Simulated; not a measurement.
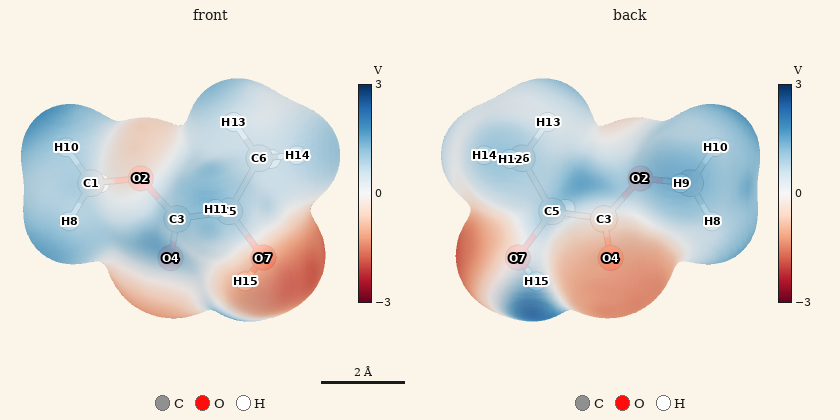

Figure. C4H8O3 (SMILES COC(=O)C(C)O). The molecular electrostatic potential painted on the density surface at 0.004 e/bohr³, seen from the front and from behind; red is negative and blue positive.

Geometry: PBE0-D4/def2-TZVP.

These are results of an electronic-structure code, RKS PBE0-D4/def2-TZVPP, not measurements.

| atom | x (Å) | y (Å) | z (Å) |
| --- | --- | --- | --- |
| C | 0.1847 | -0.4139 | -2.4339 |
| O | 0.5239 | 0.0185 | -1.1173 |
| C | -0.5011 | 0.2144 | -0.2972 |
| O | -1.6561 | 0.0538 | -0.6026 |
| C | -0.0739 | 0.6683 | 1.0822 |
| C | 0.8072 | -0.3689 | 1.7603 |
| O | -1.2126 | 0.9362 | 1.8484 |
| H | -0.4528 | 0.3227 | -2.9244 |
| H | -0.3401 | -1.3694 | -2.3980 |
| H | 1.1284 | -0.5163 | -2.9642 |
| H | 0.5051 | 1.5931 | 0.9452 |
| H | 0.2712 | -1.3154 | 1.8576 |
| H | 1.7267 | -0.5325 | 1.1966 |
| H | 1.0620 | -0.0168 | 2.7605 |
| H | -1.9725 | 0.7261 | 1.2867 |

**Which sites attract a positive test charge, and which a negative one?**

A positive charge is drawn to the negative regions and a negative charge to the positive ones. The most negative region (about −1.8 V) lies over O7, the most positive (about +2.1 V) over H15. O7 is a likely acceptor of a hydrogen bond.

Time and hardware: the PBE0-D4/def2-TZVPP single point behind this (15 atoms in its input) took 6 s on 4 threads of Arm Neoverse V2. Launch command: `dft run in.yaml --threads 4 --pin off --events-out ev --progress --plain --max-ram 11315MiB`. The host was shared, and the program was a development build.
